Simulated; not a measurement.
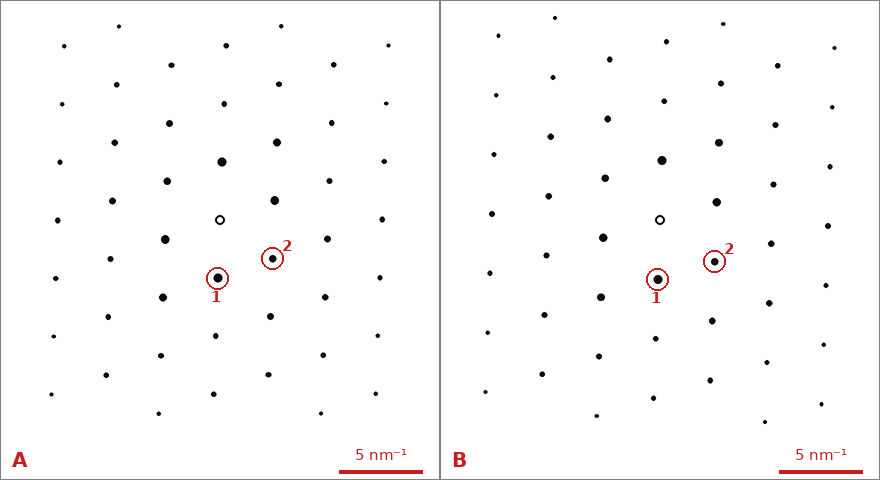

Kinematic electron diffraction patterns (120 kV, B = 0.5 Å², same scale) along [001] of the run's own cell, for the start and the end of one relaxation of WO with DFT r2SCAN+U, scalar-relativistic, plane waves, PAW. k mesh 10×10×5. The start is a generated model structure, and the relaxation ends in the nearest stationary point of its symmetry, not necessarily the ground state. Spot 1 is -1 0 0 and spot 2 is -1 -1 0 in both.

Start structure:

```
CELL_PARAMETERS angstrom
0.00000 2.39913 2.39913
2.39913 0.00000 2.39913
4.79826 4.79826 0.00000
ATOMIC_POSITIONS crystal
W 0.00000 0.00000 0.00000
O 0.25000 0.25000 0.12500
W 0.00000 0.00000 0.50000
O 0.25000 0.25000 0.62500
```

> Which pattern belongs to the start structure, and which to the relaxed one?

B is the start: its cell gives d(1) = 2.770 Å, d(2) = 2.399 Å and an angle of 54.7°. A is the relaxed structure, with d(1) = 2.833 Å (+2.2 %), d(2) = 2.522 Å (+5.1 %) and 55.8°.

> Summarise the relaxation behind the change.

The volume changed by +17.5 % to 16.22 Å³ an atom; with the mean shift removed, the atoms moved by up to 0.06 Å relative to the cell; the space group went from F-43m (No. 216) to R3m (No. 160); the free energy fell by 130 meV an atom. Relaxed cell: a = 3.424 Å, b = 3.424 Å, c = 7.516 Å, α = 62.90°, β = 62.90°, γ = 60.00°.

Timing: the r2SCAN+U cell relaxation behind this (4 atoms in its input) took 12 min on one thread of Intel Xeon at 2.5 GHz (Skylake/Cascade Lake), with a peak memory of 0.83 GiB. The command was `dft run input.yaml --threads 1 --pin off --max-ram 2560MiB --backend cpu --events-out ev --progress --plain --runs-dir out`. The host was shared with other jobs. The program was a development build.
